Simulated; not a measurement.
**Run report: C2H8BClSi, geometry relaxation**

C2H8BClSi, computed with RHF/6-31G.

It belongs to a series of runs on one base structure; here: end point A relaxed. Figures and captions count atoms from 1; the log counts them from 0 in places.

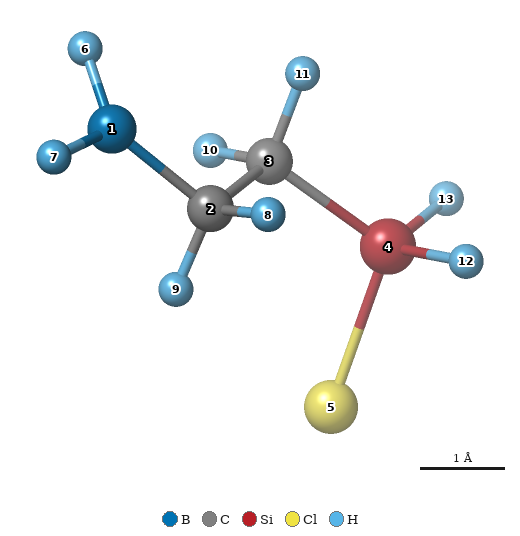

**Figure 1.** The structure as given in the input (ball-and-stick view, seen at a tilt; atoms are numbered from 1 in the order of the input).

## Input file
```yaml
crystal:
  periodic: [false, false, false]
  atoms:
    - { symbol: B, position_ang: [-0.4653, 1.8469, 1.1398] }
    - { symbol: C, position_ang: [-0.668, 0.6101, 0.1879] }
    - { symbol: C, position_ang: [0.5887, -0.2134, 0.1506] }
    - { symbol: Si, position_ang: [0.4991, -1.7112, -0.9366] }
    - { symbol: Cl, position_ang: [0.1117, -1.1311, -2.9329] }
    - { symbol: H, position_ang: [0.4965, 2.1246, 1.7007] }
    - { symbol: H, position_ang: [-1.3958, 2.6378, 1.258] }
    - { symbol: H, position_ang: [-1.4666, 0.013, 0.5649] }
    - { symbol: H, position_ang: [-0.9072, 0.979, -0.7943] }
    - { symbol: H, position_ang: [1.4674, 0.3951, -0.2032] }
    - { symbol: H, position_ang: [0.8613, -0.5643, 1.2105] }
    - { symbol: H, position_ang: [-0.7002, -2.5128, -0.4534] }
    - { symbol: H, position_ang: [1.5989, -2.5086, -0.8772] }
basis:
  gaussian: { orbitals: "6-31G" }
hamiltonian:
  xc: hf
relax:
  f_tol: 0.02
  max_steps: 50
output:
  orbitals: {}
```

Command:
```bash
dft run input.yaml --threads 1 --pin off --max-ram 2048MiB --backend cpu --events-out ev --progress --plain --runs-dir out
```

## Output
```
The last accepted step is kept in [file] (removed where the run ends without a failure and the disk answers)
Engine: dft, x86_64-unknown-linux-gnu
Functional definition: HF
  exchange = exact_x
  correlation = 0
978 factors; integrals over basis functions are off by at most 2.2e-4 eV
mean field evaluation 1: about -23219.5316 eV, gradient 2.4e1 eV
mean field evaluation 2: about -23219.5347 eV, gradient 2.4e1 eV
mean field evaluation 4: about -23221.4949 eV, gradient 2.5e0 eV
mean field evaluation 8: about -23221.5171 eV, gradient 8.5e-3 eV
mean field -23221.51710627 eV, -853.3750135458 hartree, gradient 2.0e-5 eV, S^2 0.000000; 0 other end points of the search recorded, 0 dependent functions left out
the calculation of the forces begins
reference -23221.51710627 eV, -853.3750135458 hartree; 28, 28 occupied and 41, 41 virtual orbitals, 978 factors
relax step   1: F+E_penalty+E_count = -23221.51710627 eV  Δ(F+E_penalty+E_count) = +0.000e0 eV  max|allowed force component| = 3.093e0 eV/Å  Δτ_max = 0.0000 Å  (30 SCF iters, accepted)
these checks for a lower state are left out or cut short: starts, cluster_reference, orbital_swaps, neighbouring_geometries, increment
978 factors; integrals over basis functions are off by at most 2.2e-4 eV
mean field evaluation 16: about -23222.0101 eV, gradient 1.2e-4 eV
mean field -23222.01010157 eV, -853.3931307888 hartree, gradient 2.6e-5 eV, S^2 0.000000; 0 other end points of the search recorded, 0 dependent functions left out
the calculation of the forces begins
reference -23222.01010157 eV, -853.3931307888 hartree; 28, 28 occupied and 41, 41 virtual orbitals, 978 factors
relax step   2: F+E_penalty+E_count = -23222.01010157 eV  Δ(F+E_penalty+E_count) = -4.930e-1 eV  max|allowed force component| = 9.872e-1 eV/Å  Δτ_max = 0.1578 Å  (32 SCF iters, accepted)
these checks for a lower state are left out or cut short: starts, cluster_reference, orbital_swaps, neighbouring_geometries, increment
978 factors; integrals over basis functions are off by at most 2.1e-4 eV
mean field -23222.07447666 eV, -853.3954965297 hartree, gradient 2.5e-5 eV, S^2 0.000000; 0 other end points of the search recorded, 0 dependent functions left out
the calculation of the forces begins
reference -23222.07447666 eV, -853.3954965297 hartree; 28, 28 occupied and 41, 41 virtual orbitals, 978 factors
relax step   3: F+E_penalty+E_count = -23222.07447666 eV  Δ(F+E_penalty+E_count) = -6.438e-2 eV  max|allowed force component| = 4.708e-1 eV/Å  Δτ_max = 0.0787 Å  (25 SCF iters, accepted)
these checks for a lower state are left out or cut short: starts, cluster_reference, orbital_swaps, neighbouring_geometries, increment
978 factors; integrals over basis functions are off by at most 2.1e-4 eV
mean field evaluation 32: about -23222.0967 eV, gradient 5.6e-6 eV
mean field -23222.09673757 eV, -853.3963146031 hartree, gradient 5.6e-6 eV, S^2 0.000000; 0 other end points of the search recorded, 0 dependent functions left out
the calculation of the forces begins
reference -23222.09673757 eV, -853.3963146031 hartree; 28, 28 occupied and 41, 41 virtual orbitals, 978 factors
relax step   4: F+E_penalty+E_count = -23222.09673757 eV  Δ(F+E_penalty+E_count) = -2.226e-2 eV  max|allowed force component| = 1.058e-1 eV/Å  Δτ_max = 0.0414 Å  (25 SCF iters, accepted)
these checks for a lower state are left out or cut short: starts, cluster_reference, orbital_swaps, neighbouring_geometries, increment
978 factors; integrals over basis functions are off by at most 2.1e-4 eV
mean field -23222.09773720 eV, -853.3963513389 hartree, gradient 4.9e-6 eV, S^2 0.000000; 0 other end points of the search recorded, 0 dependent functions left out
the calculation of the forces begins
reference -23222.09773720 eV, -853.3963513389 hartree; 28, 28 occupied and 41, 41 virtual orbitals, 978 factors
relax step   5: F+E_penalty+E_count = -23222.09773720 eV  Δ(F+E_penalty+E_count) = -9.996e-4 eV  max|allowed force component| = 1.197e-1 eV/Å  Δτ_max = 0.0634 Å  (25 SCF iters, accepted)
these checks for a lower state are left out or cut short: starts, cluster_reference, orbital_swaps, neighbouring_geometries, increment
978 factors; integrals over basis functions are off by at most 2.1e-4 eV
mean field -23222.09858500 eV, -853.3963824949 hartree, gradient 5.5e-6 eV, S^2 0.000000; 0 other end points of the search recorded, 0 dependent functions left out
the calculation of the forces begins
reference -23222.09858500 eV, -853.3963824949 hartree; 28, 28 occupied and 41, 41 virtual orbitals, 978 factors
relax step   6: F+E_penalty+E_count = -23222.09858500 eV  Δ(F+E_penalty+E_count) = -8.478e-4 eV  max|allowed force component| = 5.131e-2 eV/Å  Δτ_max = 0.0293 Å  (26 SCF iters, accepted)
these checks for a lower state are left out or cut short: starts, cluster_reference, orbital_swaps, neighbouring_geometries, increment
978 factors; integrals over basis functions are off by at most 2.1e-4 eV
mean field -23222.09895545 eV, -853.3963961086 hartree, gradient 4.9e-6 eV, S^2 0.000000; 0 other end points of the search recorded, 0 dependent functions left out
the calculation of the forces begins
reference -23222.09895545 eV, -853.3963961086 hartree; 28, 28 occupied and 41, 41 virtual orbitals, 978 factors
relax step   7: F+E_penalty+E_count = -23222.09895545 eV  Δ(F+E_penalty+E_count) = -3.704e-4 eV  max|allowed force component| = 1.532e-2 eV/Å  Δτ_max = 0.0169 Å  (26 SCF iters, accepted)
978 factors; integrals over basis functions are off by at most 2.1e-4 eV
mean field evaluation 64: about -23222.0990 eV, gradient 1.0e-5 eV
```

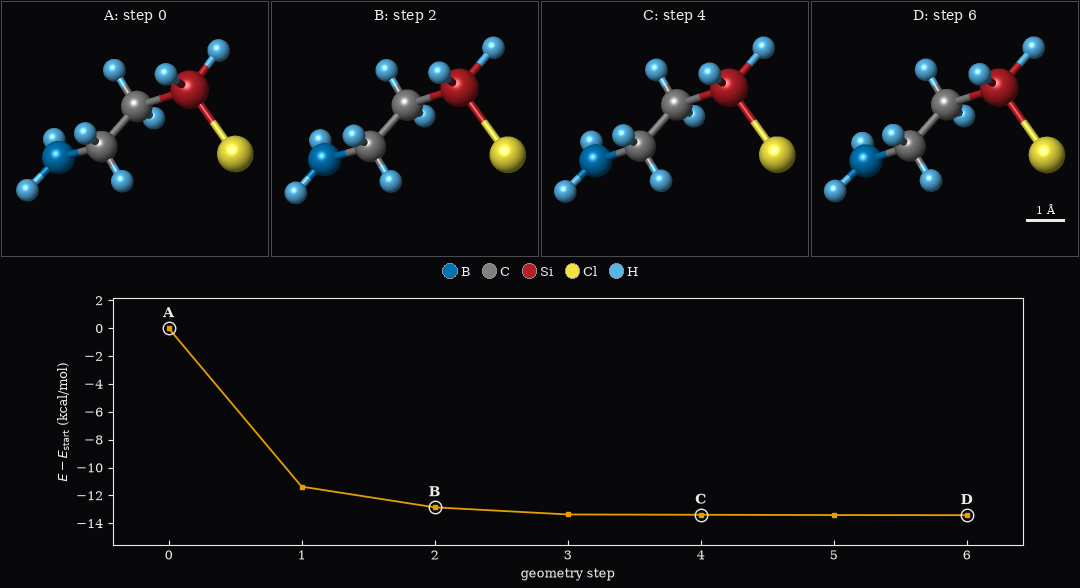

**Figure 2.** Frames of the relaxation (ball-and-stick view, seen at a tilt) above the curves, on which the letters mark them (the first geometry is step 0 here and step 1 in the log).

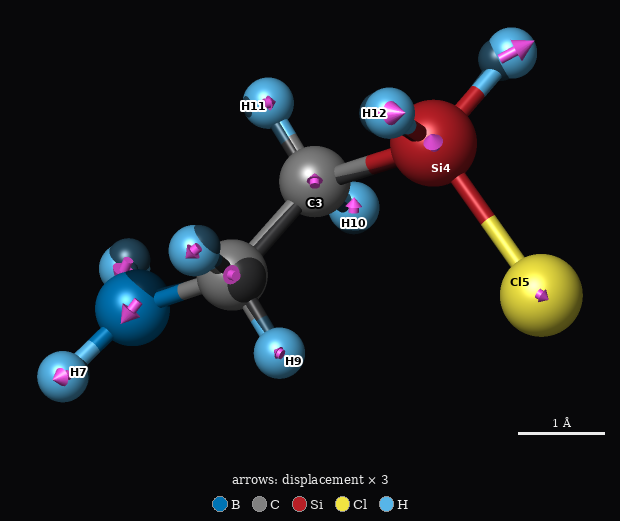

**Figure 3.** Start (faint) and end (solid) with the displacements as pink arrows, magnified 3 times (ball-and-stick view, seen at a tilt). The two geometries are laid on each other by the best rigid fit. The largest move after the best rigid fit is that of H13, 0.15 Å. By element the largest moves are H 0.15 Å, B 0.11 Å, Si 0.09 Å, C 0.09 Å, Cl 0.05 Å. Among the contacts that change: Si4–H13 1.360 → 1.485 Å, Si4–Cl5 2.115 → 2.203 Å, C3–H11 1.149 → 1.088 Å, C3–Si4 1.853 → 1.907 Å. Among the angles that change: C3–Si4–H12 106.1° → 112.6°, B1–C2–C3 109.7° → 116.2°, H8–C2–H9 110.4° → 104.1°. The energy falls by 13.4 kcal/mol in 6 geometry steps. Largest force component: 3.1 eV/Å at the start, 0.015 eV/Å at the end. (Atoms are counted from 1 in the order of the input.)

```
mean field -23222.09895545 eV, -853.3963961086 hartree, gradient 4.9e-6 eV, S^2 0.000000; 1 other end points of the search recorded, 0 dependent functions left out
the calculation of the forces begins
reference -23222.09895545 eV, -853.3963961086 hartree; 28, 28 occupied and 41, 41 virtual orbitals, 978 factors
Total energy: -23222.09895545 eV, -853.3963961086 hartree
Atom 0 at    -0.520354     1.947010     1.147445 Å, force    -0.000300    -0.003039    -0.005773 eV/Å
Atom 1 at    -0.625230     0.656660     0.249103 Å, force    -0.002165    -0.000553     0.004753 eV/Å
Atom 2 at     0.633317    -0.231577     0.185321 Å, force     0.004069    -0.003754     0.015317 eV/Å
Atom 3 at     0.455515    -1.784073    -0.907634 Å, force    -0.000760    -0.000898    -0.006425 eV/Å
Atom 4 at     0.112269    -1.134136    -2.984667 Å, force     0.000867    -0.002799     0.001243 eV/Å
Atom 5 at     0.491569     2.254148     1.693660 Å, force    -0.000159    -0.000462    -0.003140 eV/Å
Atom 6 at    -1.473574     2.644912     1.286730 Å, force     0.000528    -0.000070     0.000249 eV/Å
Atom 7 at    -1.488057     0.078209     0.586206 Å, force     0.004617     0.000025    -0.003342 eV/Å
Atom 8 at    -0.902257     0.987147    -0.754612 Å, force    -0.006115     0.006946     0.003075 eV/Å
Atom 9 at     1.480609     0.343745    -0.174171 Å, force     0.003118     0.000550    -0.001504 eV/Å
Atom 10 at     0.903126    -0.575344     1.182234 Å, force    -0.003414     0.003219    -0.001981 eV/Å
Atom 11 at    -0.729429    -2.603505    -0.547223 Å, force    -0.000674     0.000401    -0.000857 eV/Å
Atom 12 at     1.682996    -2.618095    -0.947593 Å, force     0.000389     0.000435    -0.001616 eV/Å
Dipole moment:     0.089642    -0.078005     0.777492 e Å
```

## Trajectory as extended XYZ (Å, eV, eV/Å), 7 frames, from step=1 to step=7
```
13
Properties=species:S:1:pos:R:3:forces:R:3 step=1 energy=-23221.51711
B    -0.4653    1.8469    1.1398   -2.3466   1.0735  -0.6146
C    -0.6680    0.6101    0.1879    1.0707   1.0030   0.9190
C     0.5887   -0.2134    0.1506    2.6008  -0.0200   1.1093
Si    0.4991   -1.7112   -0.9366   -3.0928   0.0180   1.3072
Cl    0.1117   -1.1311   -2.9329   -0.1279   0.2980  -1.2313
H     0.4965    2.1246    1.7007    1.0771  -0.0481   0.5140
H    -1.3958    2.6378    1.2580    0.5283  -0.4959   0.0304
H    -1.4666    0.0130    0.5649   -0.9520  -0.2802  -0.0258
H    -0.9072    0.9790   -0.7943   -0.4769   0.0456  -0.3402
H     1.4674    0.3951   -0.2032   -0.9581  -0.5000   0.5965
H     0.8613   -0.5643    1.2105   -0.3297   0.4795  -1.7222
H    -0.7002   -2.5128   -0.4534    0.3612   0.1720  -0.3976
H     1.5989   -2.5086   -0.8772    2.6457  -1.7455  -0.1447
13
Properties=species:S:1:pos:R:3:forces:R:3 step=2 energy=-23222.01010
B    -0.5228    1.9759    1.1331   -0.3348  -0.4318   0.5764
C    -0.6135    0.6768    0.2316    0.0499   0.4040  -0.1537
C     0.6256   -0.2296    0.1421    0.7346   0.3234   0.9872
Si    0.4579   -1.8030   -0.8922   -0.7413   0.0959  -0.1576
Cl    0.1092   -1.2105   -2.9606   -0.1630   0.1336  -0.4250
H     0.4311    2.1841    1.8017    0.2580   0.2085  -0.0550
H    -1.4738    2.6994    1.2889    0.3011  -0.1989  -0.3345
H    -1.4665    0.1048    0.5812   -0.2731  -0.0681   0.0197
H    -0.8882    1.0235   -0.7601   -0.1619  -0.1062  -0.2567
H     1.4953    0.3510   -0.1902   -0.3332  -0.2937  -0.1085
H     0.9114   -0.5758    1.1499   -0.1882   0.1719  -0.3063
H    -0.7226   -2.6511   -0.5167    0.2701   0.1833   0.0212
H     1.6774   -2.5805   -0.9938    0.5818  -0.4220   0.1928
13
Properties=species:S:1:pos:R:3:forces:R:3 step=3 energy=-23222.07448
B    -0.5403    1.9269    1.1921    0.4302   0.3840  -0.4708
C    -0.6214    0.6676    0.2365   -0.1311  -0.0057   0.2766
C     0.6332   -0.2282    0.1661    0.0124   0.1861   0.0962
Si    0.4542   -1.7828   -0.9162    0.0431  -0.1213  -0.0545
Cl    0.0712   -1.1847   -3.0125    0.0369  -0.0354   0.1826
H     0.4719    2.2113    1.7735   -0.2911  -0.1710   0.0397
H    -1.4545    2.6956    1.2489    0.0225  -0.2406   0.1325
H    -1.4885    0.0869    0.5620   -0.0062  -0.0773  -0.0607
H    -0.8963    1.0176   -0.7608    0.0295   0.0356   0.0556
H     1.4875    0.3433   -0.1825   -0.0284   0.0310  -0.0895
H     0.9103   -0.5680    1.1626   -0.0691  -0.0633   0.0075
H    -0.7062   -2.6230   -0.5172    0.0027   0.0454  -0.0475
H     1.6993   -2.5975   -0.9378   -0.0513   0.0323  -0.0676
13
Properties=species:S:1:pos:R:3:forces:R:3 step=4 energy=-23222.09674
B    -0.5207    1.9429    1.1594    0.0109  -0.0133   0.0202
C    -0.6257    0.6654    0.2356    0.0121   0.1058   0.0755
C     0.6305   -0.2250    0.1710    0.0637   0.0520   0.0715
Si    0.4574   -1.7823   -0.9093   -0.0039  -0.0809  -0.0352
Cl    0.0767   -1.1785   -2.9956    0.0111   0.0073   0.0472
H     0.4684    2.1968    1.7786   -0.0732  -0.0268  -0.0651
H    -1.4514    2.6815    1.2559    0.0437  -0.0488  -0.0153
H    -1.4916    0.0874    0.5690    0.0174   0.0090  -0.0095
H    -0.8999    1.0056   -0.7645   -0.0067  -0.0098  -0.0049
H     1.4814    0.3478   -0.1854   -0.0286   0.0083  -0.0326
H     0.9051   -0.5645    1.1694   -0.0447  -0.0085  -0.0258
H    -0.7090   -2.6169   -0.5211    0.0059   0.0104  -0.0099
H     1.6993   -2.5953   -0.9484   -0.0077  -0.0047  -0.0159
13
Properties=species:S:1:pos:R:3:forces:R:3 step=5 energy=-23222.09774
B    -0.5209    1.9476    1.1538   -0.0087  -0.0480  -0.0205
C    -0.6255    0.6610    0.2427   -0.0038   0.0639   0.1197
C     0.6315   -0.2288    0.1795    0.0735   0.0420   0.0246
Si    0.4562   -1.7812   -0.9089   -0.0076  -0.1028  -0.0352
Cl    0.0996   -1.1590   -2.9925    0.0040   0.0132   0.0191
H     0.4817    2.2352    1.7299   -0.0190  -0.0188  -0.0298
H    -1.4665    2.6603    1.2791    0.0164  -0.0246  -0.0159
H    -1.4907    0.0833    0.5783    0.0253   0.0132  -0.0116
H    -0.9007    0.9953   -0.7593   -0.0044   0.0053  -0.0150
H     1.4804    0.3469   -0.1777   -0.0187  -0.0064  -0.0181
H     0.9086   -0.5756    1.1745   -0.0595   0.0258  -0.0106
H    -0.7209   -2.6092   -0.5379    0.0084   0.0219  -0.0034
H     1.6879   -2.6106   -0.9468   -0.0058   0.0154  -0.0032
13
Properties=species:S:1:pos:R:3:forces:R:3 step=6 energy=-23222.09858
B    -0.5204    1.9467    1.1493   -0.0070  -0.0385  -0.0262
C    -0.6253    0.6581    0.2451   -0.0043   0.0272   0.0513
C     0.6325   -0.2306    0.1812    0.0391  -0.0058   0.0327
Si    0.4558   -1.7863   -0.9062   -0.0002   0.0080  -0.0136
Cl    0.1081   -1.1334   -2.9811   -0.0009  -0.0159  -0.0110
H     0.4876    2.2453    1.7075    0.0025  -0.0025  -0.0066
H    -1.4708    2.6494    1.2830   -0.0006  -0.0001  -0.0028
H    -1.4889    0.0802    0.5822    0.0087   0.0022  -0.0054
H    -0.9022    0.9900   -0.7577   -0.0045   0.0068  -0.0047
H     1.4797    0.3449   -0.1791   -0.0064  -0.0103  -0.0097
H     0.9059   -0.5743    1.1772   -0.0200   0.0197   0.0095
H    -0.7272   -2.6070   -0.5409    0.0053   0.0029  -0.0078
H     1.6857   -2.6180   -0.9456   -0.0117   0.0062  -0.0057
13
Properties=species:S:1:pos:R:3:forces:R:3 step=7 energy=-23222.09896
B    -0.5204    1.9470    1.1474   -0.0003  -0.0030  -0.0058
C    -0.6252    0.6567    0.2491   -0.0022  -0.0006   0.0048
C     0.6333   -0.2316    0.1853    0.0041  -0.0038   0.0153
Si    0.4555   -1.7841   -0.9076   -0.0008  -0.0009  -0.0064
Cl    0.1123   -1.1341   -2.9847    0.0009  -0.0028   0.0012
H     0.4916    2.2541    1.6937   -0.0002  -0.0005  -0.0031
H    -1.4736    2.6449    1.2867    0.0005  -0.0001   0.0002
H    -1.4881    0.0782    0.5862    0.0046   0.0000  -0.0033
H    -0.9023    0.9871   -0.7546   -0.0061   0.0069   0.0031
H     1.4806    0.3437   -0.1742    0.0031   0.0006  -0.0015
H     0.9031   -0.5753    1.1822   -0.0034   0.0032  -0.0020
H    -0.7294   -2.6035   -0.5472   -0.0007   0.0004  -0.0009
H     1.6830   -2.6181   -0.9476    0.0004   0.0004  -0.0016
```

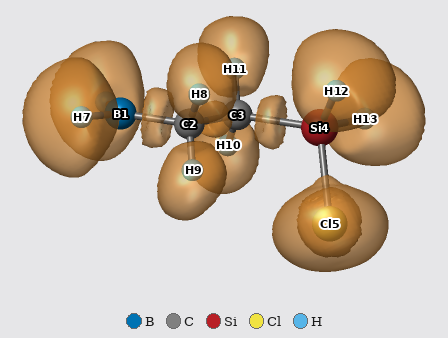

**Figure 4.** Isosurface of the electron localisation function at 0.8 (orange), seen at an oblique angle. Core shells and regions of very low density are left out. Profiles from the grid: C–C (1.54 Å): the ELF peaks at about 0.95 between the atoms, which marks localised, shared-pair bonding.

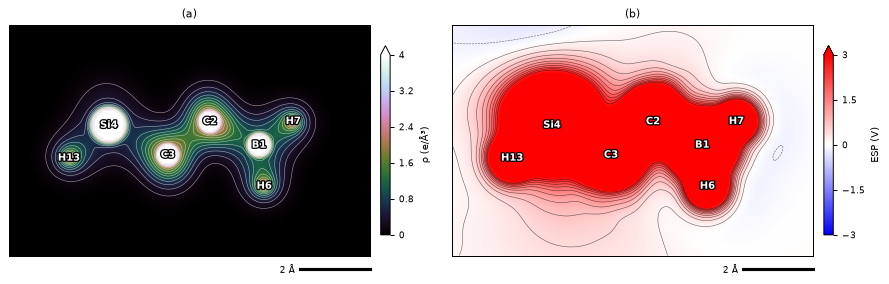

**Figure 5.** (a) total electron density; (b) molecular electrostatic potential on the plane of atoms C2, C3 and Si4. The section cuts through B, C, Si and H sites. C–B (1.58 Å): ρ is about 1.3 e/Å³ halfway. C–Si (1.91 Å): ρ at the midpoint is about 0.83 e/Å³. The potential has no marked negative region in this plane.

## Summary

| quantity | value |
| --- | --- |
| outcome | converged |
| total energy | −23222.0990 eV |
| mean-field energy | −23222.0990 eV |
| largest force (length of the vector) at the end | 0.016 eV/Å |
| hardware | 1 thread of AMD EPYC (Zen 3), 189 GiB of memory available, shared host |
| wall time | 34 s |
| peak memory | 0.16 GiB |
